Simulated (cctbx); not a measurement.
# Bonding in the diffraction of V₃Pt

V₃Pt in the cubic space group Pm3̄m, a = 3.837 Å. Static structure factors of the conventional cell, from a density by PBE in GPAW (a 450 eV cutoff and 6 × 6 × 6 k-points), are set against those of free spherical atoms at the same places. The geometry is the one relaxed with PBE. The run is spin-polarised and started ferromagnetic. The right panel gives the relative changes of the structure factors for X-rays and for electrons, without the weakest reflections.

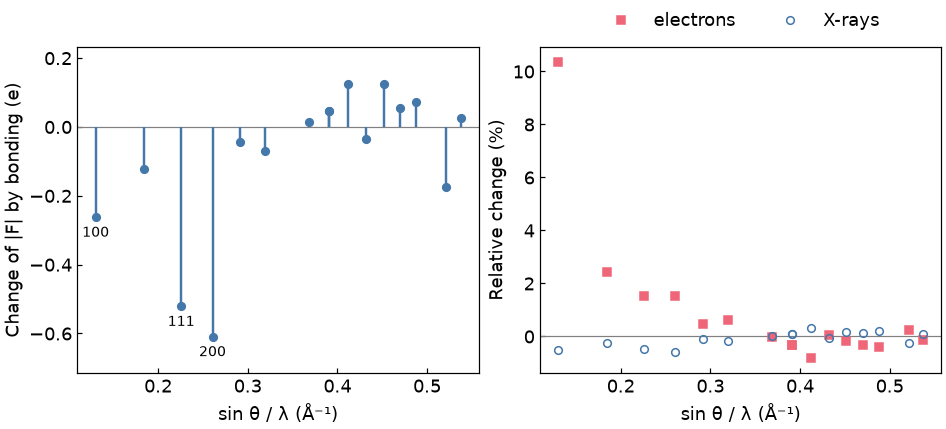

Among the reflections shown the largest change is on 200: |F| goes from 106.74 to 106.13 e, a change of −0.6 %. Past 0.37 Å⁻¹ no reflection shown changes by more than 0.18 e. Bonding rearranges the outer electrons, which are spread out and therefore scatter to small angles alone. Electrons feel the nuclei and the electrons together, and at low angles the two nearly cancel, so the same change of density weighs more: for electrons the structure factor of 100 changes by 10.4 %, for X-rays by −0.5 %.

| reflection | d (Å) | free atoms (e) | crystal (e) | change (e) |
| --- | --- | --- | --- | --- |
| 100 | 3.837 | 52.47 | 52.21 | −0.262 |
| 110 | 2.713 | 50.06 | 49.94 | −0.121 |
| 111 | 2.215 | 112.57 | 112.05 | −0.521 |
| 200 | 1.918 | 106.74 | 106.13 | −0.609 |
| 210 | 1.716 | 44.94 | 44.89 | −0.045 |
| 211 | 1.566 | 43.69 | 43.62 | −0.071 |
| 220 | 1.357 | 90.60 | 90.62 | 0.015 |
| 221 | 1.279 | 40.70 | 40.74 | 0.045 |

The structure is taken as given: this run doesn't tell whether it is the form that the compound takes at room conditions.

Values given without a source come from calculations.

Wall times in the study that this comes from, which may hold more runs than are used here (V3Pt), on shared hosts:

| program | run | level | atoms | k-mesh | cutoff | hardware | wall time |
| --- | --- | --- | --- | --- | --- | --- | --- |
| GPAW | SCF and density | PBE, spin-polarised | 4 | 6×6×6 | 450 eV | 4 MPI ranks of Arm Neoverse N1 | 34 s |
| cctbx | structure factors | – | – | – | – | 1 thread of Arm Neoverse N1 | 0.52 s |

Each time is that of one step. Some steps read the files of earlier runs, which need not all be listed here.
